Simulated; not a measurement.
```sh
dft run in.yaml --threads 2 --pin off --events-out ev --progress --plain --max-ram 4352MiB
```

```yaml
crystal:
  periodic: [false, false, false]
  atoms:
    - {symbol: C, position_ang: [-1.222693, 1.030045, -0.842665]}
    - {symbol: Si, position_ang: [-0.086695, -1.092049, -0.158159]}
    - {symbol: S, position_ang: [1.401015, 0.062713, 1.324718]}
    - {symbol: H, position_ang: [-1.896967, 0.422517, -1.444805]}
    - {symbol: H, position_ang: [-1.148529, 2.030099, -1.284164]}
    - {symbol: H, position_ang: [-1.572818, 1.122247, 0.183439]}
    - {symbol: H, position_ang: [1.036385, -0.903616, -1.165065]}
    - {symbol: H, position_ang: [-0.149012, 0.721697, -0.956154]}
    - {symbol: H, position_ang: [1.036221, -0.491118, 2.499031]}
    - {symbol: H, position_ang: [2.485154, -0.723785, 1.166708]}
basis:
  gaussian: {orbitals: def2-TZVPP}
total_charge: 1
hamiltonian: {xc: pbe0, dispersion: d4}
output: {orbitals: {seedname: orbitals}}
```

Describe the molecule in this file.

Formula CH₇SSi⁺. Judged by distances it falls into 2 fragments: CH4, H3SSi. The point group is C1. Coordination: 1 C tetrahedral; 1 Si bent; 1 S trigonal pyramidal.

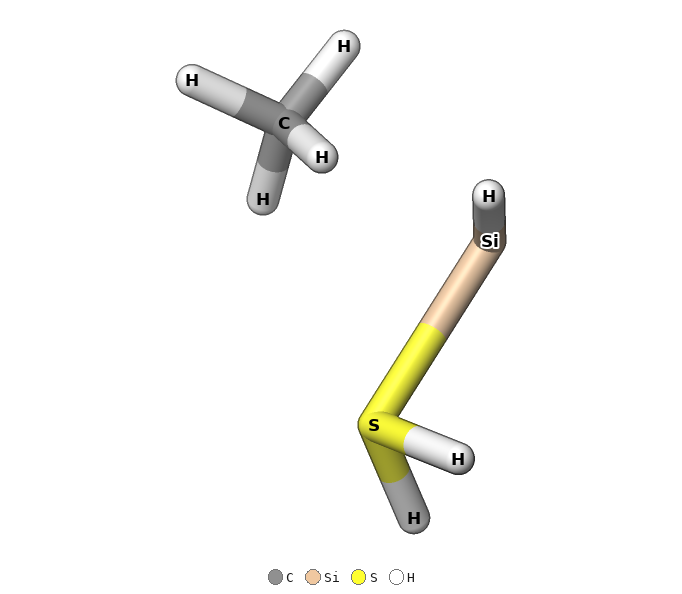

Time and hardware: the PBE0-D4/def2-TZVPP run behind this (10 atoms in its input) took 5.5 s (wall time) on 2 threads of Arm Neoverse N1. The host was shared, so the time is rough. The program was a development build.
